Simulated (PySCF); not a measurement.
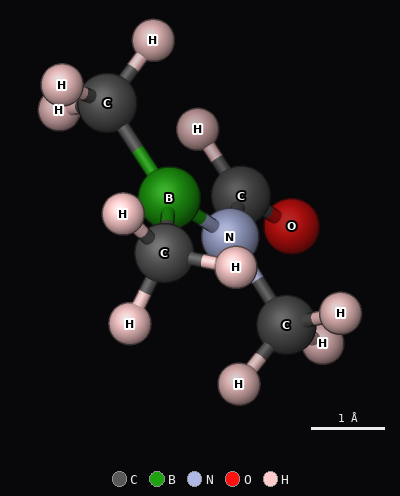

**Figure 1.** The input geometry (ball-and-stick view, seen at a tilt). Bond lengths as drawn: B–C 1.58 to 1.59 Å, B–N 1.43 Å, C–H 1.09 to 1.10 Å, C–N 1.37 to 1.46 Å and C–O 1.21 Å.

## C$_{4}$H$_{10}$BNO: NMR shielding calculation

C$_{4}$H$_{10}$BNO, SMILES CB(C)N(C)C=O, computed with GIAO CAM-B3LYP/pcseg-1 NMR shielding, non-relativistic, gas phase (PySCF 2.14.0).

The geometry comes from this level: GFN2-xTB. It belongs to a series of runs on one base structure; here: CAM-B3LYP/pcseg-1; damp 0.2; guess sap. Figures and captions count atoms from 1; the log counts them from 0 in places.

### The program's output
```
final grid: 131960 points
cycle   1  E = -301.5866195533  dE =  8.006e+00  |g| = 5.800e+00  |ddm| = 3.036e+01
cycle   2  E = -268.1700318938  dE =  3.342e+01  |g| = 1.007e+01  |ddm| = 3.135e+01
cycle   3  E = -309.6040615631  dE = -4.143e+01  |g| = 3.068e+00  |ddm| = 9.353e+00
cycle   4  E = -297.5399320818  dE =  1.206e+01  |g| = 4.838e+00  |ddm| = 1.689e+01
cycle   5  E = -312.6838906964  dE = -1.514e+01  |g| = 1.406e+00  |ddm| = 1.660e+01
cycle   6  E = -313.0548555528  dE = -3.710e-01  |g| = 5.441e-01  |ddm| = 1.359e+00
cycle   7  E = -313.1077037921  dE = -5.285e-02  |g| = 1.674e-01  |ddm| = 4.804e-01
cycle   8  E = -313.1143871322  dE = -6.683e-03  |g| = 5.475e-02  |ddm| = 1.439e-01
cycle   9  E = -313.1152714372  dE = -8.843e-04  |g| = 2.186e-02  |ddm| = 6.293e-02
cycle  10  E = -313.1154084824  dE = -1.370e-04  |g| = 4.230e-03  |ddm| = 2.507e-02
cycle  11  E = -313.1154132047  dE = -4.722e-06  |g| = 1.965e-03  |ddm| = 5.409e-03
cycle  12  E = -313.1154139359  dE = -7.312e-07  |g| = 1.526e-03  |ddm| = 2.355e-03
cycle  13  E = -313.1154144345  dE = -4.986e-07  |g| = 1.663e-04  |ddm| = 2.074e-03
cycle  14  E = -313.1154144451  dE = -1.051e-08  |g| = 6.960e-05  |ddm| = 3.305e-04
cycle  15  E = -313.1154144464  dE = -1.361e-09  |g| = 1.052e-05  |ddm| = 8.836e-05
cycle  16  E = -313.1154144465  dE = -3.865e-11  |g| = 5.837e-06  |ddm| = 2.345e-05
converged SCF energy = -313.1154144465

GIAO shielding tensors (ppm)
atom      isotropic    diamagn.    paramagn.     s11        s22        s33       span
  0 C      189.708     251.183     -61.475    183.571    189.202    196.352     12.781
  1 B       50.732     195.530    -144.798     -5.273     43.546    113.923    119.196
  2 C      185.169     251.908     -66.739    179.838    181.259    194.410     14.572
  3 N       97.402     327.136    -229.734    -14.303    100.990    205.520    219.823
  4 C      167.001     245.570     -78.570    145.656    166.102    189.245     43.589
  5 C       26.629     248.906    -222.276    -66.416     43.945    102.360    168.776
  6 O     -117.468     398.167    -515.635   -501.234   -216.057    364.887    866.121
  7 H       31.125      31.118       0.007     26.817     29.530     37.030     10.213
  8 H       30.960      31.222      -0.262     26.586     30.005     36.290      9.704
  9 H       31.123      31.310      -0.187     26.621     29.698     37.048     10.427
 10 H       30.932      31.556      -0.624     26.539     29.748     36.508      9.969
 11 H       31.173      31.599      -0.426     27.015     29.876     36.627      9.611
 12 H       31.115      32.025      -0.909     26.495     30.476     36.375      9.880
 13 H       29.470      30.634      -1.165     24.993     27.946     35.471     10.478
 14 H       27.090      30.205      -3.115     21.778     27.921     31.570      9.792
 15 H       29.552      30.917      -1.364     24.952     28.619     35.086     10.134
 16 H       23.207      30.548      -7.341     18.262     23.905     27.453      9.191
```

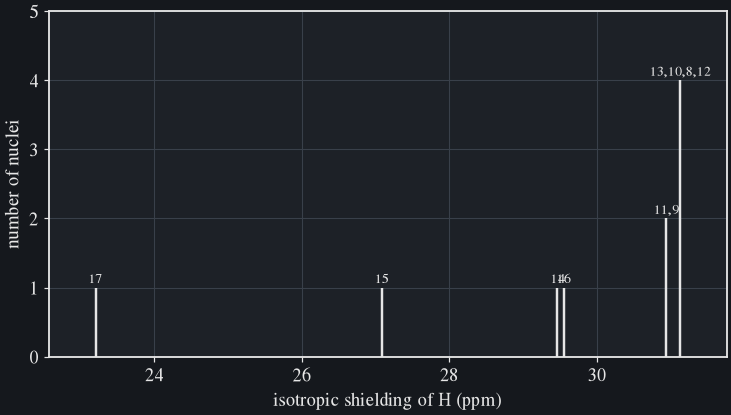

**Figure 2.** Isotropic shieldings of the hydrogen nuclei in this fixed geometry, labelled by atom number; shielding grows to the right, so chemical shift grows to the left. The least shielded is H17 (23.2 ppm), the most shielded H12 (31.2 ppm).

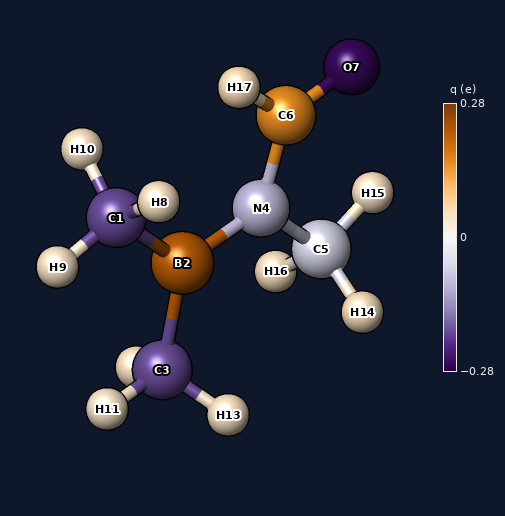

**Figure 3.** Hirshfeld charges, as the colour of each atom (ball-and-stick view, seen at a tilt; atoms are numbered from 1 in the order of the input). By element: C −0.20 to +0.16, B +0.22, N −0.10, O −0.26 and H +0.04 to +0.05 e.

This output came from the following input.

### Input file
```
{"job": {"kind": "nmr", "xc": "CAM-B3LYP", "basis": "pcseg-1", "pop": true, "scf": {"damp": 0.2, "guess": "sap"}}, "charge": 0, "multiplicity": 1}
C      1.597581     1.020867     0.770381
B      0.611260    -0.036978     0.121829
C      1.129537    -1.470219    -0.301793
N     -0.767968     0.269255    -0.082392
C     -1.682485    -0.705555    -0.662300
C     -1.333571     1.473756     0.236174
O     -2.492097     1.766848     0.078018
H      1.693093     1.912139     0.151595
H      2.599026     0.619802     0.903998
H      1.255614     1.357082     1.747903
H      2.208014    -1.572196    -0.219359
H      0.687606    -2.240279     0.330303
H      0.854489    -1.725912    -1.323426
H     -1.397416    -0.930563    -1.689872
H     -2.685922    -0.280976    -0.655254
H     -1.673209    -1.626289    -0.081223
H     -0.610553     2.181248     0.665507
```

The first line tells a small driver script what to run in PySCF; the rest is the geometry in Å.

Command:
```bash
OMP_NUM_THREADS=1 python <driver script> task.json out
```

### Summary

```json
{"quantity": "outcome", "value": "converged"}
{"quantity": "total energy", "value": "−313.115414 hartree"}
{"quantity": "HOMO", "value": "−9.13 eV"}
{"quantity": "LUMO", "value": "0.50 eV"}
{"quantity": "dipole moment", "value": "2.76 D"}
{"quantity": "isotropic shielding, C", "value": "26.6 to 189.7 ppm"}
{"quantity": "isotropic shielding, B", "value": "50.7 ppm"}
{"quantity": "isotropic shielding, N", "value": "97.4 ppm"}
{"quantity": "isotropic shielding, O", "value": "−117.5 ppm"}
{"quantity": "isotropic shielding, H", "value": "23.2 to 31.2 ppm"}
{"quantity": "hardware", "value": "1 CPU thread, shared host"}
{"quantity": "wall time", "value": "79 s"}
{"quantity": "peak memory", "value": "0.92 GiB"}
```

### Notes

Settings noted for this run: CAM-B3LYP/pcseg-1; damp 0.2; guess sap.
